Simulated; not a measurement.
## Abstraction of H: CH5GaO2 + C2H7GaN → CH4GaO2 + C2H8GaN

Species: CH5GaO2 `C[O][GaH][OH]`, singlet; C2H7GaN `C[CH2][Ga][NH2]`, doublet; CH4GaO2 `C[O][Ga][OH]`, doublet; C2H8GaN `C[CH2][GaH][NH2]`, singlet. A radical takes H: the energy is the difference in strength between two Ga–H bonds in different surroundings.

Shapes, held fixed at every level: PBE0-D4/def2-TZVP. Flexible molecules stand in one conformer, not always the lowest. Programs: an electronic-structure code. Electronic energies: no zero-point or thermal term.

| level | kind | ΔE (kJ/mol) | less CCSD(T)/def2-TZVPP |
| --- | --- | --- | --- |
| HF/def2-TZVPP | Hartree–Fock | -0.8 | -0.3 |
| r2SCAN-D4/def2-TZVPP | meta-GGA | -3.8 | -3.3 |
| B3LYP-D4/def2-TZVPP | global hybrid | -4.6 | -4.1 |
| wB97M-V/def2-TZVPP | range-separated hybrid | -2.7 | -2.2 |
| wB97X-V/def2-TZVPP | range-separated hybrid | -2.8 | -2.3 |
| B2PLYP/def2-TZVPP | double hybrid | -3.5 | -3.0 |
| CCSD/def2-TZVPP | coupled cluster or CI | 0.0 | +0.5 |
| CCSD(T)/def2-TZVPP | coupled cluster or CI | -0.5 | 0.0 |

The highest level, CCSD(T)/def2-TZVPP, gives ΔE = -0.5 kJ/mol; the levels span -4.6 to 0.0. That is about zero within the method's error. The column of differences is taken from that level and isn't an error. No measured value is set beside it here. Open shells run unrestricted. Relativity is left out for Ga. Outer-core shells of Ga are correlated, in sets that cover them unevenly.

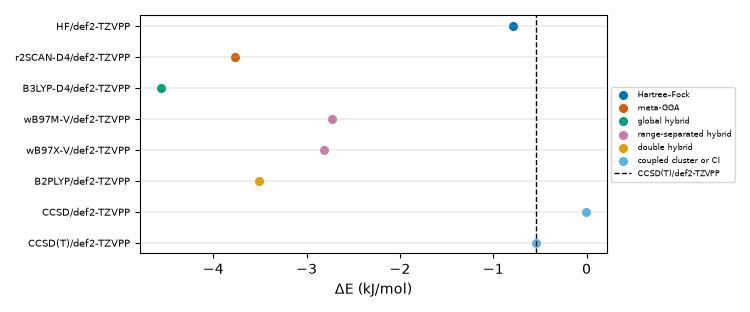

The values of the table, level by level.

Time and hardware: 26 timed runs behind this (inputs of 8 to 12 atoms) needed 4.1 s to 3.2 min of wall time each (median 8.8 s), on 2 to 4 threads of AMD EPYC 7R13 or Arm Neoverse V1, plus one NVIDIA H100 GPU for 4 of the runs. The hosts and some GPUs were shared with other jobs. The program was a development build.
